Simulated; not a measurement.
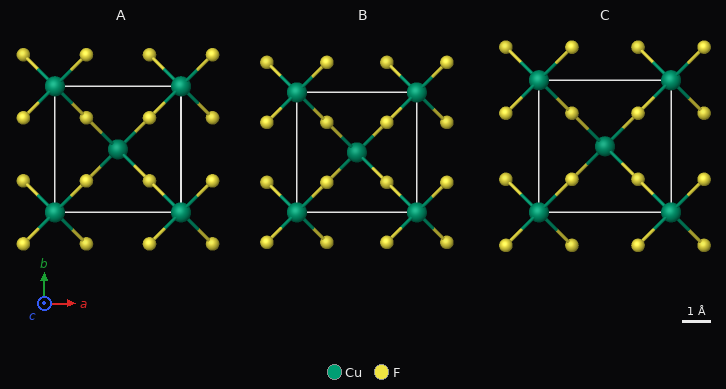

3 geometries from one relaxation of solid CuF₂ (built on the cuprite_224 type) (coarse preliminary run), in shuffled order. Style: ball-and-stick. Shown: the cell of the calculation, along the c axis.

Case: anti-cuprite type (Pn-3m, No. 224).

The calculation used DFT PBE, scalar-relativistic, plane waves, PAW. Settings: plane-wave cutoff 420 eV; k-point mesh 4 × 4 × 4; occupations gaussian; smearing width 0.1 eV; collinear spin; cell and atoms relaxed; force threshold 0.04 eV/Å; at most 70 steps.

Order the frames from highest to lowest energy.

Answer. C, A, B. They are steps 0, 1, 6, at +228 meV per atom, +64.7 meV per atom relative to the last. No atom moves by more than 0.005 Å relative to the cell. Cell: a = b = c 4.870 → 4.421 Å (−9.2 %). Volume −25.2 %. Among the contacts that change: Cu–F 2.109 → 1.914 Å. The space group stays Pn-3m (No. 224). The energy falls by 228 meV per atom in 4 accepted moves (6 points after the start). All forces vanish by symmetry, so only the cell relaxes. Pressure: −11.34 GPa at the start and −0.01 GPa at the end. The SCF was repeated twice at an unchanged geometry on a basis and grid sized afresh for the cell, which shifted the energy by 4.6 meV per atom at most. The run took 48 s on 1 thread of Arm Neoverse V1, with other jobs on the host, peak memory 0.41 GiB.
